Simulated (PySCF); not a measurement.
# C8H11NSi: what the fields show

```xyz
21

C     3.1510    0.3975    0.3828
C     2.8445   -0.9528    0.2998
C     1.5270   -1.3297    0.1197
C     0.5455   -0.3427    0.0176
C    -0.8844   -0.6666   -0.1737
C    -1.5919    0.1465   -1.2827
C    -2.8498    0.6235   -0.5316
Si   -2.0947    0.0801    1.1337
N     0.8477    0.9510    0.1127
C     2.1066    1.3031    0.2889
H     4.1671    0.7345    0.5168
H     3.6236   -1.6991    0.3707
H     1.2544   -2.3728    0.0514
H    -1.0057   -1.7405   -0.3216
H    -1.8070   -0.4447   -2.1730
H    -0.9665    0.9908   -1.5667
H    -3.7363    0.0638   -0.8255
H    -3.0713    1.6781   -0.6740
H    -1.5128    1.1268    1.9643
H    -2.8398   -0.8993    1.9302
H     2.2840    2.3695    0.3599
```

Geometry: GFN2-xTB.

These are results of PySCF, PBE0/pcSseg-1, SCF density, gas phase, non-relativistic, not measurements.

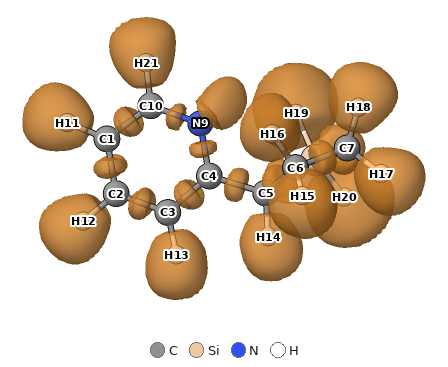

Figure 1. Isosurface of the ELF at 0.8 (orange), seen across its widest extent. Core shells and regions of very low density are left out.

**Describe the localisation domains.**

At this value the surface marks out seven regions between bonded C–C atoms (shared pairs), two regions between bonded C–N atoms (shared pairs), two regions between bonded C–Si atoms (shared pairs), eleven regions around hydrogen nuclei and one lobe on N, pointing away from the bonds (lone pairs). Along the contacts the grid gives the following. C–N (1.32 Å): the ELF peaks at about 0.90 between the atoms, as expected for a covalent bond. C–C (1.38 Å): the ELF peaks at about 0.95 between the atoms; a covalent bond.

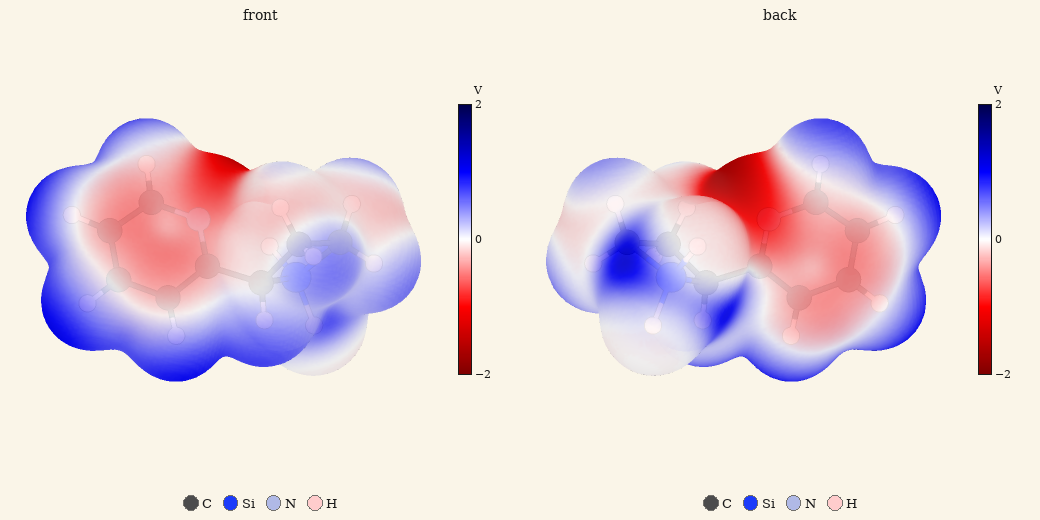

Figure 2. The molecular electrostatic potential painted on the density surface at 0.002 e/bohr³, seen from the front and from behind; the colour scale runs from red (negative) to blue (positive).

**Where is the surface potential most negative and most positive?**

The most negative region (about −1.6 V) lies over N9, the most positive (about +1.0 V) over Si8 and H12. N9 is a likely acceptor of a hydrogen bond.

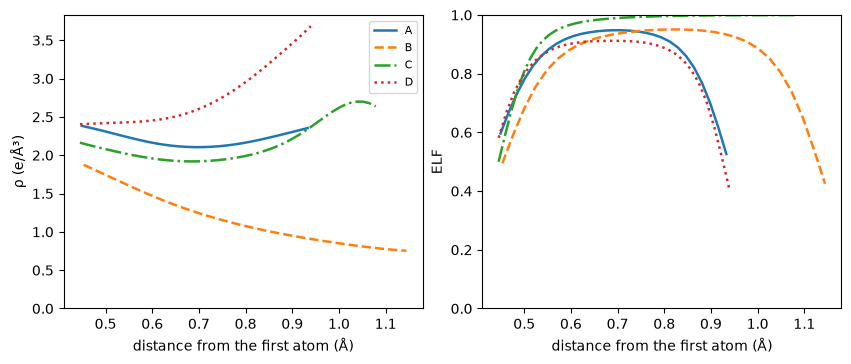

Figure 3. Electron density and electron localisation function along straight lines between neighbouring atoms. The curves leave out the atomic cores.

**Which curve belongs to which contact (C–C, C–H, C–N and C–Si)? The first atom named is at distance zero.**

Curve A: C–C (1.38 Å): ρ is about 2.1 e/Å³ halfway; the ELF peaks at about 0.95 between the atoms; a covalent bond. Curve B: C–Si (1.91 Å): ρ is about 0.89 e/Å³ halfway; the ELF peaks at about 0.95 between the atoms: a shared electron pair. Curve C: C–H (1.08 Å): ρ is about 2 e/Å³ halfway; the ELF climbs to about 1 towards the hydrogen, as it does in any bond to H: a covalent bond by its length. Curve D: C–N (1.32 Å): ρ at the midpoint is about 2.5 e/Å³; the ELF peaks at about 0.90 between the atoms (a covalent bond).

The PBE0/pcSseg-1 NMR shielding run behind this (21 atoms in its input) needed 1.9 min on one thread of Arm Neoverse N1, with a peak memory of 1 GiB. The host was shared with other jobs, which can slow a run.
